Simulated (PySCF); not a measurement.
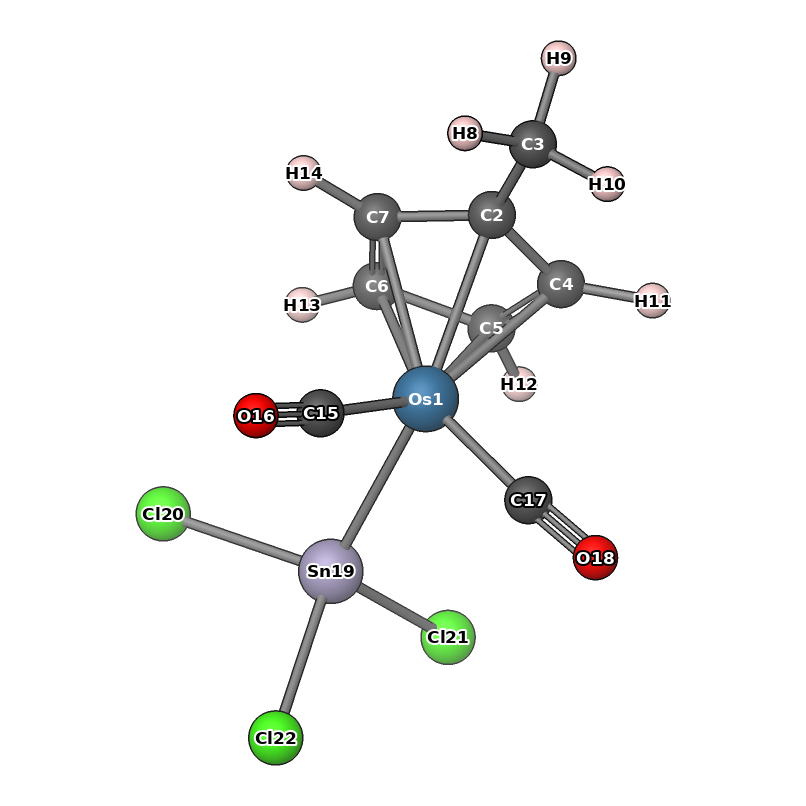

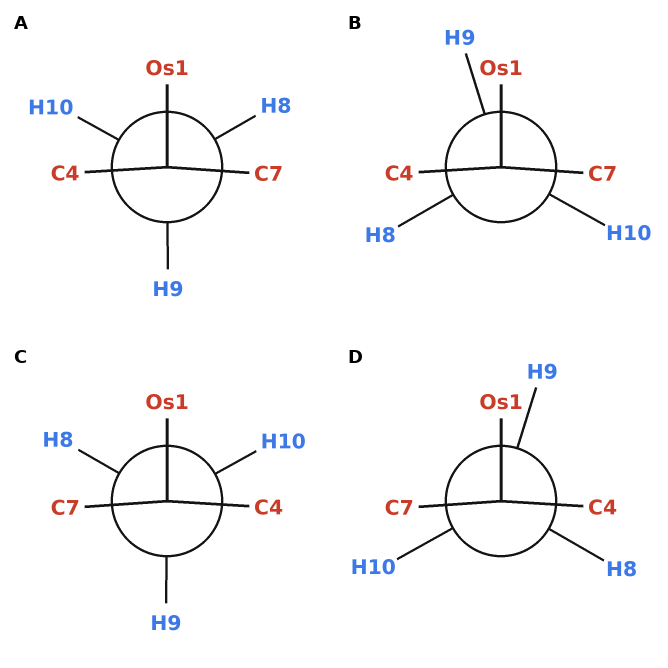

Depth is shown by fading: the farther an atom, the more it takes the colour of the background. Bonds that would overlap in a projection are set slightly apart. Charge 0, singlet. Computed geometry: PBE0-D3(BJ)/def2-SVP optimisation. No frequency run is at hand to confirm it as a minimum.

**Which Newman projection shows the view along C2–C3, with C2 in front?**

C. The torsion angle Os1–C2–C3–H8 is −60°, synclinal (gauche).

The PBE0-D3(BJ)/def2-SVP geometry optimisation behind this (22 atoms in its input) needed 12 min of wall time on 2 threads of Intel Xeon 6975P-C, with a peak memory of 2.6 GiB. The host was shared with other jobs, which can slow a run.
